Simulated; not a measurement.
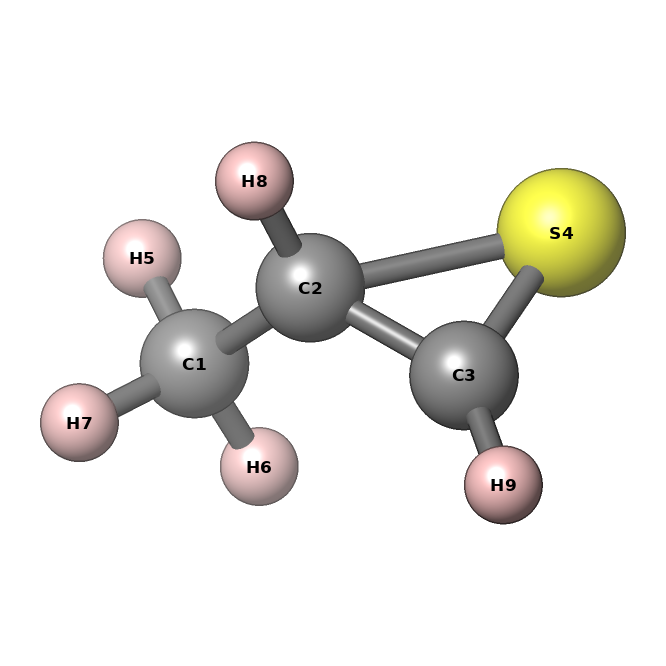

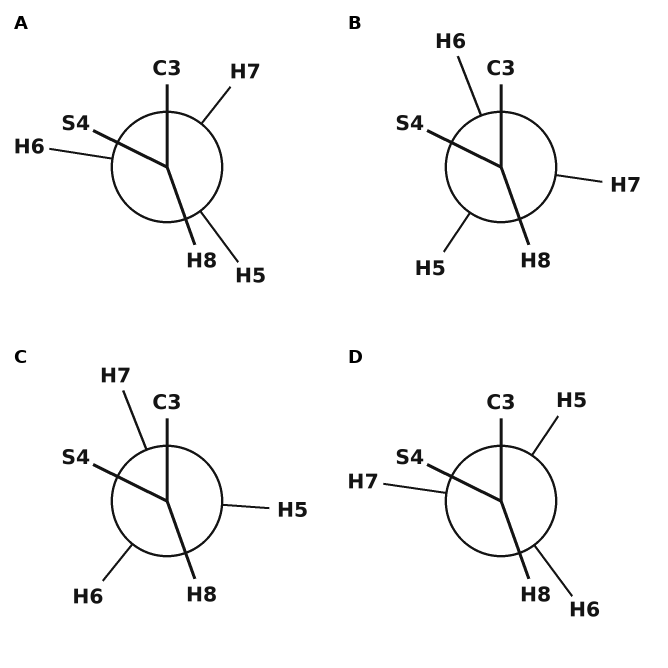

Depth is shown by fading: the farther an atom, the more it takes the colour of the background. Bonds that would overlap in a projection are set slightly apart. State: charge +1, singlet. The computed structure is the end point of a PBE-D4/def2-SVP optimisation. No frequency run is at hand to confirm it as a minimum.

Question: Which Newman projection shows the view along C2–C1, with C2 in front?

Answer: B. The torsion angle S4–C2–C1–H5 is −82°, about perpendicular.

The calculation behind this (9 atoms in its input) took 9 s (wall time) on 2 threads of Intel Xeon 6975P-C. The host was shared, so the time is rough. The program was a development build.
